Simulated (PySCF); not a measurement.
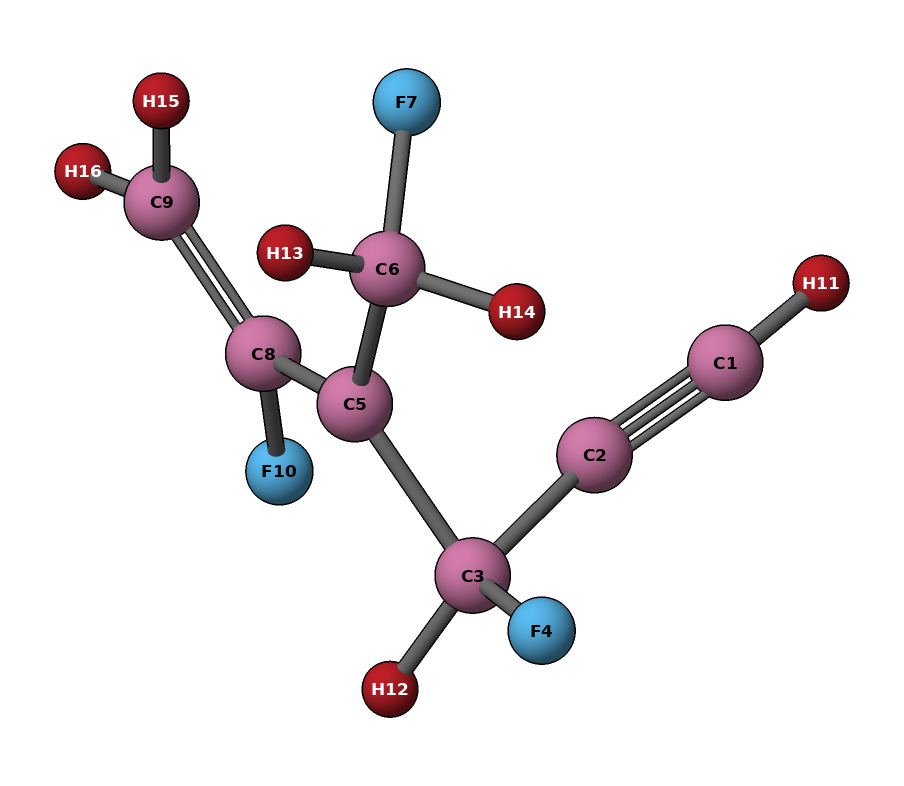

The questions are on isotropic NMR shieldings of the H atoms. Charge +1, singlet. Geometry: a frame of a GFN2-xTB molecular-dynamics simulation, not a minimum. Level of theory: GIAO PBE0/pcSseg-1 NMR shielding, non-relativistic, gas phase (PySCF 2.14.0).

Which H atom is the most shielded (lowest chemical shift)?

H13 (27.69 ppm).

Which H atom is the least shielded (highest chemical shift)?

H15 (23.04 ppm).

How wide is the range of H shifts?

4.65 ppm.

Give the isotropic NMR shieldings of the H atoms atom by atom.

```csv
atom,σ (ppm)
H11,25.95
H12,23.72
H13,27.69
H14,25.96
H15,23.04
H16,23.37
```

Time and hardware: the PBE0/pcSseg-1 NMR shielding run behind this (16 atoms in its input) needed 1.8 min on one thread (processor not recorded).
